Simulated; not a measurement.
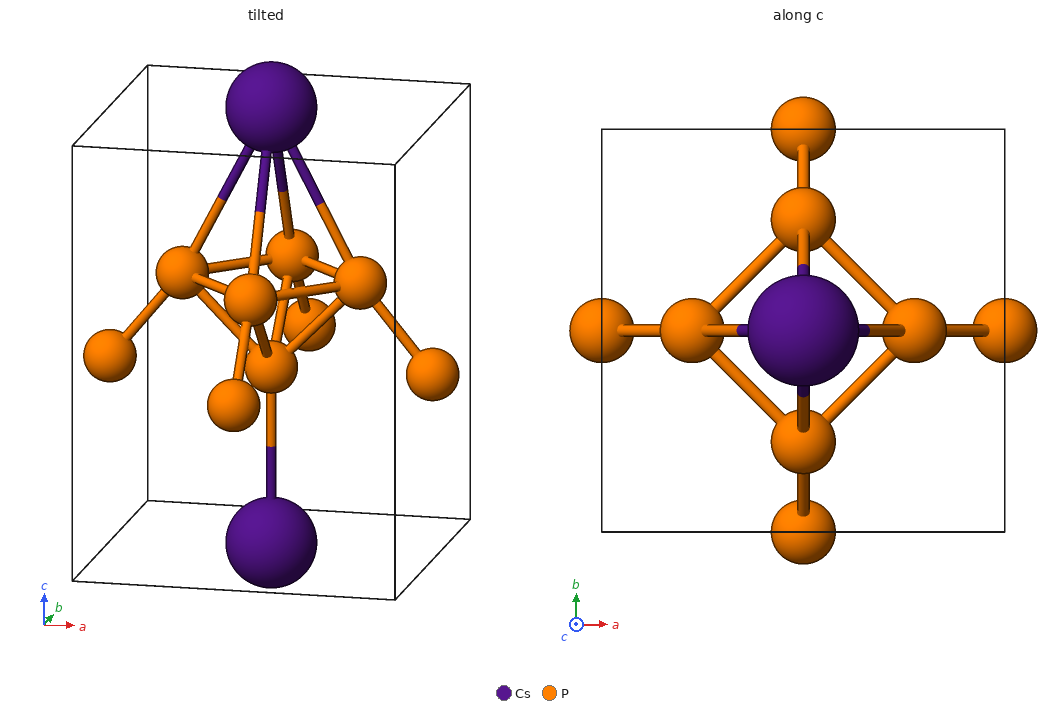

Ball-and-stick drawing of the structure, looking slightly off an axis and along the c axis. The conventional unit cell is outlined; an atom on or near a face, edge or corner is repeated at each equivalent position. Cell: a = 6.15 Å, b = 6.15 Å, c = 8.34 Å, α = 90.00°, β = 90.00°, γ = 90.00°.

The cell started as a random cell made by a generator, so it need not be a real form of the compound. Earlier steps of the study, as a rule a relaxation of our own, may have changed the cell and positions, so they can lie some per cent off the listed ones. The program was used for an electronic-structure calculation on it.

Question: What is this?

Answer: The stoichiometry is CsP7. It is primitive tetragonal, space group P4mm (No. 99). In the cell are 1 Cs, 7 P, which makes 1 formula unit. With all contacts inside bonding distance counted, the coordination numbers are Cs 5 and P 2 to 5 (mean 4.1).

All computed values are from DFT PBE, scalar-relativistic, plane waves, PAW. Settings: a cutoff energy of 420 eV, k-grid 6×6×6, Gaussian smearing of 0.1 eV, no spin polarisation.

Question: Is it conducting or gapped at this level?

Answer: A metal: bands cross the Fermi level.

Question: What net charge does each kind of atom have (Bader)?

Answer: Cs +0.83 e; P -0.23 to -0.07 e.

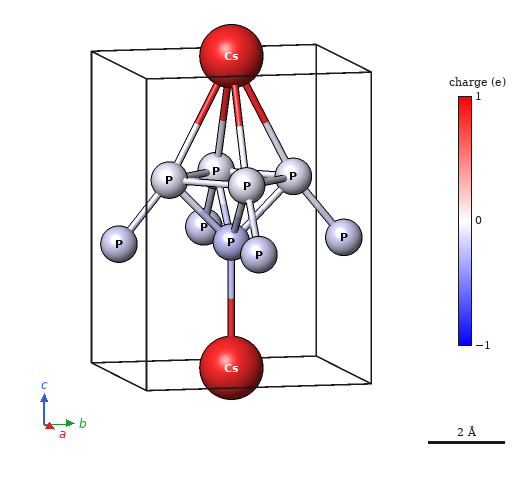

The atoms coloured by those charges. The run's cell of 8 atoms is drawn.

Question: Is the structure in equilibrium?

Answer: Yes. All forces vanish to within 0.01 eV/Å. The pressure is 0.0 GPa, close to zero.

The PBE single point behind this (8 atoms in its input) took 8.7 min on one thread of Arm Neoverse N1, with a peak memory of 1.1 GiB. Launch command: `dft run input.yaml --threads 1 --pin off --max-ram 2560MiB --backend cpu --events-out ev --progress --plain --runs-dir out`. The host was shared with other jobs. The program was a development build.
